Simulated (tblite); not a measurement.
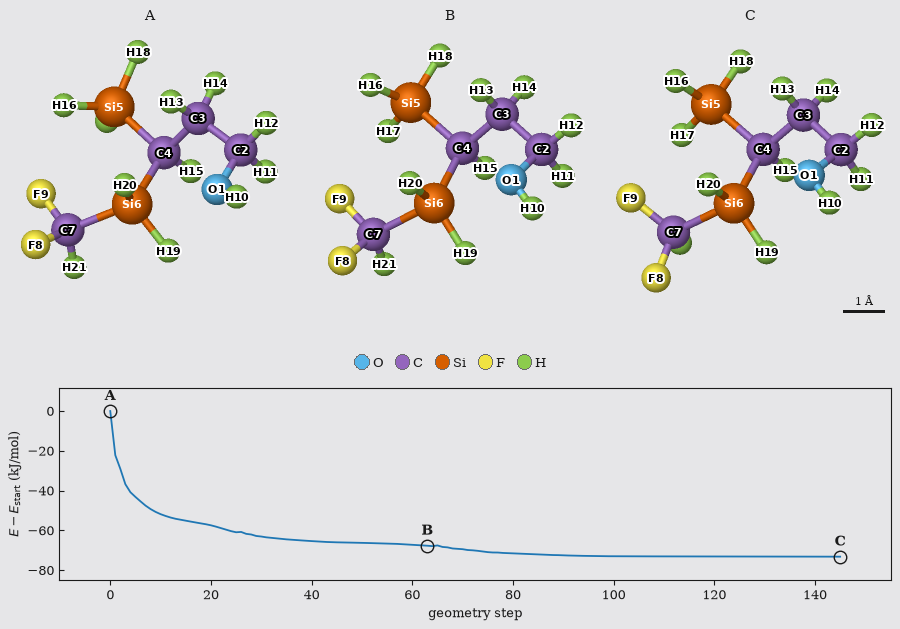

Frames of a relaxation of C4H12F2OSi2, marked on the history of the run. A ball-and-stick model, seen from a free direction.

These are results of GFN2-xTB geometry optimisation, gas phase in tblite, not measurements. 

Q: Describe the path.

A: The largest move after the best rigid fit is that of F8, 1.14 Å. By element the largest moves are F 1.14 Å, H 0.87 Å, O 0.49 Å, C 0.20 Å, Si 0.15 Å. Near-neighbour distances that change, for instance: Si6–C7 1.870 → 1.945 Å, C4–Si5 1.862 → 1.914 Å, O1–Si6 2.504 → 2.457 Å, C2–H11 1.134 → 1.097 Å. Among the angles between lasting bonds that change: C7–Si6–H20 111.1° → 101.8°, H19–Si6–H20 109.0° → 117.2°, C4–Si6–C7 112.6° → 104.7°. Among other motions, groups turn about Si6–C7 by about 45°, O1–C2 by about 45°, C4–Si5 by about 25°. Over 145 geometry steps the energy falls by 73.2 kJ/mol. From step 0 to 63: H atoms move most (0.62 Å), energy −67.7 kJ/mol. From step 63 to 145: F and H atoms move most (0.65 Å), energy −5.51 kJ/mol.

Time and hardware: the GFN2-xTB geometry optimisation behind this (21 atoms in its input) took 2.4 s (wall time) on one thread of Arm Neoverse N1, with a peak memory of 0.18 GiB. The host was shared, so the time is rough.
